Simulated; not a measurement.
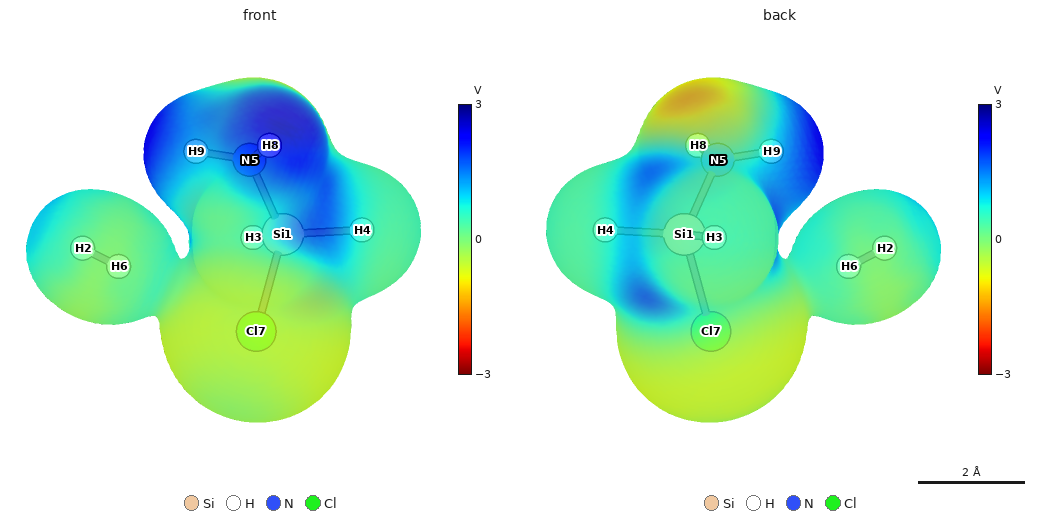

*ClH$_{4}$NSi···H$_{2}$. The molecular electrostatic potential painted on the density surface at 0.004 e/bohr³, seen from the front and from behind; red is negative and blue positive.*

All numbers below come from UKS PBE-D4/def2-SVP.

```xyz
9

Si   -0.7474    0.9689   -0.0552
H     1.5979   -2.3057   -1.0855
H    -1.9365    0.4128   -0.7758
H    -1.0100    2.3042    0.5706
N    -0.3132   -0.1361    1.2007
H     1.4784   -1.5499   -1.1738
Cl    0.7345    1.2887   -1.5229
H     0.4011    0.1434    1.8796
H    -0.2050   -1.1263    0.9623
```

Question: Which sites attract a positive test charge, and which a negative one?

Answer: A positive charge is drawn to the negative regions and a negative charge to the positive ones. The most negative region (about −1.2 V) lies over N5, the most positive (about +2.4 V) over H8. N5 is a likely acceptor of a hydrogen bond.

Time and hardware: the PBE-D4/def2-SVP relaxation behind this (9 atoms in its input) took 42 s of wall time on 2 threads of Arm Neoverse V2, with a peak memory of 0.14 GiB. The host was shared, and the program was a development build.
